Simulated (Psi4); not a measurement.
# CH2BNO: property calculation

CH2BNO, SMILES BN=C=O, computed with B3PW91/cc-pVDZ, RKS, DKH3 (Psi4 1.11).

The geometry comes from this level: PBE0-D4/def2-TZVP.

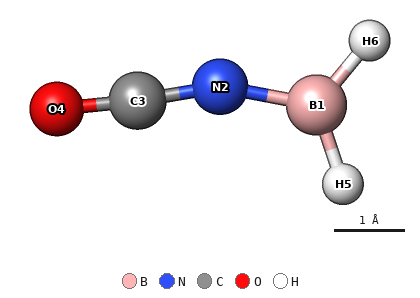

*The structure (ball-and-stick view, seen at a tilt; atoms are numbered from 1 in the order of the input).*

Bond lengths as drawn: B–H 1.19 to 1.20 Å, B–N 1.40 Å, C–N 1.20 Å and C–O 1.16 Å.

**The input (input.json)**
```
{
 "schema_name": "qcschema_input",
 "schema_version": 1,
 "molecule": {
  "schema_name": "qcschema_molecule",
  "schema_version": 2,
  "symbols": ["B", "N", "C", "O", "H", "H"],
  "geometry": [-0.88817128, 1.80544434, -0.27344337, 0.42896783, -0.37378783, 0.4726205, 1.2640378, -2.47346252, 0.40515728, 2.13387874, -4.48885544, 0.46411674, -1.98156681, 1.81149146, -2.2500969, -0.87777778, 3.59822751, 1.09452937],
  "molecular_charge": 0,
  "molecular_multiplicity": 1,
  "fix_symmetry": "c1",
  "fix_com": true,
  "fix_orientation": true
 },
 "driver": "energy",
 "model": {
  "method": "b3pw91",
  "basis": "cc-pVDZ"
 },
 "keywords": {
  "scf_type": "df",
  "relativistic": "dkh",
  "dkh_order": 3,
  "scf_properties": ["MULTIPOLE(3)", "DIPOLE", "MULLIKEN_CHARGES"]
 }
}
```

Machine: 1 thread of Intel Xeon (Granite Rapids), 16 GiB of memory available, shared host.

Command:
```bash
psi4 --qcschema input.json -n 1 --memory 1600MB
```

**Log**
```
Psi4 1.11 release

Relativistic analytic gradients are not implemented yet, re-routing to finite differences.

   => Loading Basis Set <=

    Name: CC-PVDZ
    Role: ORBITAL
    Keyword: BASIS

         ---------------------------------------------------------
                                   SCF
                              RKS Reference
                        1 Threads,   1525 MiB Core
         ---------------------------------------------------------

  ==> Geometry <==

    Molecular point group: c1
    Full point group: C1

    Geometry (in Bohr), charge = 0, multiplicity = 1:

       Center              X                  Y                   Z               Mass
    ------------   -----------------  -----------------  -----------------  -----------------
         B           -0.888171280000     1.805444340000    -0.273443370000    11.009305360000
         N            0.428967830000    -0.373787830000     0.472620500000    14.003074004430
         C            1.264037800000    -2.473462520000     0.405157280000    12.000000000000
         O            2.133878740000    -4.488855440000     0.464116740000    15.994914619570
         H           -1.981566810000     1.811491460000    -2.250096900000     1.007825032230
         H           -0.877777780000     3.598227510000     1.094529370000     1.007825032230

  Running in c1 symmetry.

  Rotational constants: A =      5.42002  B =      0.10702  C =      0.10495 [cm^-1]
  Rotational constants: A = 162488.12332  B =   3208.52336  C =   3146.43967 [MHz]
  Nuclear repulsion =   89.940939670835917

  Charge       = 0
  Multiplicity = 1
  Electrons    = 28
  Nalpha       = 14
  Nbeta        = 14

  ==> Algorithm <==

  SCF Algorithm Type is DF.
  DIIS enabled.
  MOM disabled.
  Fractional occupation disabled.
  Guess Type is SAD.
  Energy threshold   = 1.00e-06
  Density threshold  = 1.00e-06
  Integral threshold = 1.00e-12

  ==> Primary Basis <==

  Basis Set: CC-PVDZ
    Blend: CC-PVDZ
    Number of shells: 30
    Number of basis functions: 66
    Number of Cartesian functions: 70
    Spherical Harmonics?: true
    Max angular momentum: 2

  ==> DFT Potential <==

   => LibXC <=

    Version 7.1.2

   => Composite Functional: B3PW91 <=

    B3PW91 Hyb-GGA Exchange-Correlation Functional

    Deriv               =              1
    GGA                 =           TRUE
    Meta                =          FALSE

    Exchange Hybrid     =           TRUE
    MP2 Hybrid          =          FALSE

   => Exchange Functionals <=

    0.0800   Slater exchange
    0.7200         Becke 88

   => Exact (HF) Exchange <=

    0.2000               HF

   => Correlation Functionals <=

   => LibXC Density Thresholds  <==

    XC_HYB_GGA_XC_B3PW91:  1.00E-15

   => Molecular Quadrature <=

    Radial Scheme          =       TREUTLER
    Pruning Scheme         =           NONE
    Nuclear Scheme         =       TREUTLER

    Blocking Scheme        =         OCTREE
    BS radius alpha        =              1
    Pruning alpha          =              1
    Radial Points          =             75
    Spherical Points       =            302
    Total Points           =         129977
    Total Blocks           =           1040
    Max Points             =            256
    Max Functions          =             66
    Weights Tolerance      =       1.00E-15

   => Loading Basis Set <=

    Name: (CC-PVDZ AUX)
    Role: JKFIT
    Keyword: DF_BASIS_SCF

   => Loading Basis Set <=

    Name: (CC-PVDZ AUX)
    Role: DECON
    Keyword: BASIS_RELATIVISTIC

  ==> Integral Setup <==

  DFHelper Memory: AOs need 0.012 GiB; user supplied 0.902 GiB.
  SCF_SUBTYPE=INCORE selected. In-core MEM_DF algorithm will be used.
  Using in-core AOs.

  ==> MemDFJK: Density-Fitted J/K Matrices <==

    J tasked:                   Yes
    K tasked:                   Yes
    wK tasked:                   No
    Memory [MiB]:               923
    Algorithm:                 Core
    Schwarz Cutoff:           1E-12
    Mask sparsity (%):       1.5152
    Fitting Condition:        1E-10

   => Auxiliary Basis Set <=

  Basis Set: (CC-PVDZ AUX)
    Blend: CC-PVDZ-JKFIT
    Number of shells: 114
    Number of basis functions: 326
    Number of Cartesian functions: 374
    Spherical Harmonics?: true
    Max angular momentum: 3

  Cached 100.0% of DFT collocation blocks in 0.216 [GiB].

    Computing 3-order Douglas-Kroll-Hess integrals.
    Adding Douglas-Kroll-Hess corrections to the potential integrals.
  Minimum eigenvalue in the overlap matrix is 4.7068437693E-03.
  Reciprocal condition number of the overlap matrix is 1.1098918868E-03.
    Using symmetric orthogonalization.

  ==> Pre-Iterations <==

  SCF Guess: Superposition of Atomic Densities via on-the-fly atomic UHF (no occupation information).

   -------------------------
    Irrep   Nso     Nmo
   -------------------------
     A         66      66
   -------------------------
    Total      66      66
   -------------------------

  ==> Iterations <==

                           Total Energy        Delta E     RMS |[F,P]|

   @DF-RKS iter SAD:  -193.57348261373016   -1.93573e+02   0.00000e+00
   @DF-RKS iter   1:  -193.99859656655528   -4.25114e-01   9.94234e-03 DIIS/ADIIS
   @DF-RKS iter   2:  -193.78597620077662    2.12620e-01   1.43853e-02 DIIS/ADIIS
   @DF-RKS iter   3:  -194.16315859482228   -3.77182e-01   3.17035e-03 DIIS/ADIIS
   @DF-RKS iter   4:  -194.17770688267916   -1.45483e-02   1.69641e-03 DIIS/ADIIS
   @DF-RKS iter   5:  -194.18258325870897   -4.87638e-03   2.92592e-04 DIIS/ADIIS
   @DF-RKS iter   6:  -194.18274317881659   -1.59920e-04   7.56998e-05 DIIS
   @DF-RKS iter   7:  -194.18275841847708   -1.52397e-05   1.17272e-05 DIIS
   @DF-RKS iter   8:  -194.18275876184404   -3.43367e-07   7.75198e-07 DIIS
  Energy and wave function converged.

  ==> Post-Iterations <==

   Electrons on quadrature grid:
      Ntotal   =   28.0000054217 ; deviation = 5.422e-06

    Orbital Energies [Eh]
    ---------------------

    Doubly Occupied:

       1A    -19.217618     2A    -14.366461     3A    -10.337936
       4A     -6.790002     5A     -1.136378     6A     -0.967239
       7A     -0.652842     8A     -0.525176     9A     -0.488042
      10A     -0.487054    11A     -0.443119    12A     -0.391116
      13A     -0.342935    14A     -0.293445

    Virtual:

      15A     -0.072372    16A      0.037920    17A      0.083715
      18A      0.095780    19A      0.137197    20A      0.194888
      21A      0.217581    22A      0.253453    23A      0.310236
      24A      0.311365    25A      0.362836    26A      0.427707
      27A      0.460504    28A      0.499767    29A      0.611852
      30A      0.623904    31A      0.629713    32A      0.693933
      33A      0.753878    34A      0.803718    35A      0.883427
      36A      0.898974    37A      0.955965    38A      0.995572
      39A      1.030257    40A      1.056401    41A      1.087794
      42A      1.092761    43A      1.110349    44A      1.196428
      45A      1.310026    46A      1.362680    47A      1.407218
      48A      1.525792    49A      1.561260    50A      1.623135
      51A      1.712303    52A      1.894429    53A      1.958237
      54A      1.980622    55A      2.033350    56A      2.295471
      57A      2.318568    58A      2.394881    59A      2.534895
      60A      2.598246    61A      2.607239    62A      2.772192
      63A      3.082746    64A      3.289358    65A      3.348391
      66A      3.466499

    Final Occupation by Irrep:
              A
    DOCC [    14 ]
    NA   [    14 ]
    NB   [    14 ]

  @DF-RKS Final Energy:  -194.18275876184404

   => Energetics <=

    Nuclear Repulsion Energy =             89.9409396708359168
    One-Electron Energy =                -440.5383369774647235
    Two-Electron Energy =                 177.1450427580776079
    DFT Exchange-Correlation Energy =     -20.7304042132928323
    Empirical Dispersion Energy =           0.0000000000000000
    VV10 Nonlocal Energy =                  0.0000000000000000
    Total Energy =                       -194.1827587618440418

Computation Completed

Properties will be evaluated at   0.000000,   0.000000,   0.000000 [a0]

Properties computed using the SCF density matrix

 Multipole Moments:

 ------------------------------------------------------------------------------------
     Multipole            Electronic (a.u.)      Nuclear  (a.u.)        Total (a.u.)
 ------------------------------------------------------------------------------------

 L = 1.  Multiply by 2.5417464519 to convert [e a0] to [Debye]
 Dipole X            :        -20.4950497           20.3578305           -0.1372192
 Dipole Y            :         39.1687653          -38.9311928            0.2375725
 Dipole Z            :         -6.9991561            6.9294367           -0.0697194
 Magnitude           :                                                    0.2830734

 L = 2.  Multiply by 1.3450342976 to convert [e a0^2] to [Debye ang]
 Quadrupole XX       :        -72.8117677           55.9436929          -16.8680748
 Quadrupole XY       :        112.9055164         -111.2768415            1.6286749
 Quadrupole XZ       :        -17.6865279           17.1272149           -0.5593130
 Quadrupole YY       :       -251.1811363          231.4115966          -19.7695397
 Quadrupole YZ       :         26.5409414          -26.5223898            0.0185516
 Quadrupole ZZ       :        -27.7853289           10.9065273          -16.8788017
 Traceless XX        :         44.4476433          -43.4769126            0.9707306
 Traceless YY        :       -133.9217253          131.9909910           -1.9307343
 Traceless ZZ        :         89.4740820          -88.5140783            0.9600037

 L = 3.  Multiply by 0.7117614979 to convert [e a0^3] to [Debye ang^2]
 Octupole XXX        :       -105.9618413           78.4421307          -27.5197106
 Octupole XXY        :        190.1774345         -170.7052207           19.4722138
 Octupole XXZ        :        -15.2125872           12.3290923           -2.8834950
 Octupole XYY        :       -374.5552208          358.4553408          -16.0998800
 Octupole XYZ        :         36.9424115          -36.8836068            0.0588047
 Octupole XZZ        :         -2.2537421           -5.8232941           -8.0770361
 Octupole YYY        :        797.3261035         -732.8019039           64.5241996
 Octupole YYZ        :        -97.2970003           92.4805690           -4.8164312
 Octupole YZZ        :         11.9216782            3.4011469           15.3228251
 Octupole ZZZ        :         -0.9766287           -8.2452725           -9.2219013

 ------------------------------------------------------------------------------------

 Multipole Moments:

 ------------------------------------------------------------------------------------
     Multipole            Electronic (a.u.)      Nuclear  (a.u.)        Total (a.u.)
 ------------------------------------------------------------------------------------

 L = 1.  Multiply by 2.5417464519 to convert [e a0] to [Debye]
 Dipole X            :        -20.4950497           20.3578305           -0.1372192
 Dipole Y            :         39.1687653          -38.9311928            0.2375725
 Dipole Z            :         -6.9991561            6.9294367           -0.0697194
 Magnitude           :                                                    0.2830734

 ------------------------------------------------------------------------------------
  Mulliken Charges: (a.u.)
   Center  Symbol    Alpha    Beta     Spin     Total
       1     B     2.47715  2.47715  0.00000  0.04570
       2     N     3.54949  3.54949  0.00000 -0.09898
       3     C     2.86111  2.86111  0.00000  0.27778
       4     O     4.07259  4.07259  0.00000 -0.14518
       5     H     0.51998  0.51998  0.00000 -0.03996
       6     H     0.51968  0.51968  0.00000 -0.03936

   Total alpha = 14.00000, Total beta = 14.00000, Total charge =  0.00000

	total time  =          2 seconds =       0.03 minutes

    Psi4 run time: 0:00:02.52
```

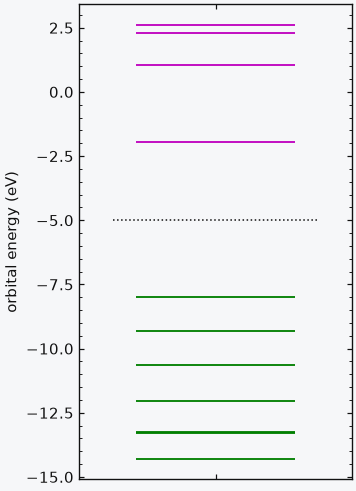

*Orbital energies near the frontier; the dotted line parts filled from empty levels, and levels within 0.02 eV of each other stand side by side.*

Highest filled −7.99 eV, lowest empty −1.97 eV, 6.02 eV apart.

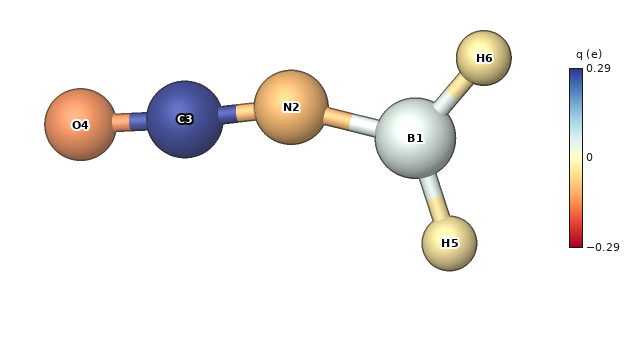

*Mulliken charges, as the colour of each atom (ball-and-stick view, seen at a tilt; atoms are numbered from 1 in the order of the input).*

By element: B +0.05, N −0.10, C +0.28, O −0.15 and H −0.04 e.

**Results in brief**

- outcome: converged
- total energy: −194.182759 hartree
- basis functions: 66
- HOMO: −7.99 eV
- LUMO: −1.97 eV
- dipole moment: 0.72 D
- wall time: 3.3 s
- peak memory: 0.43 GiB
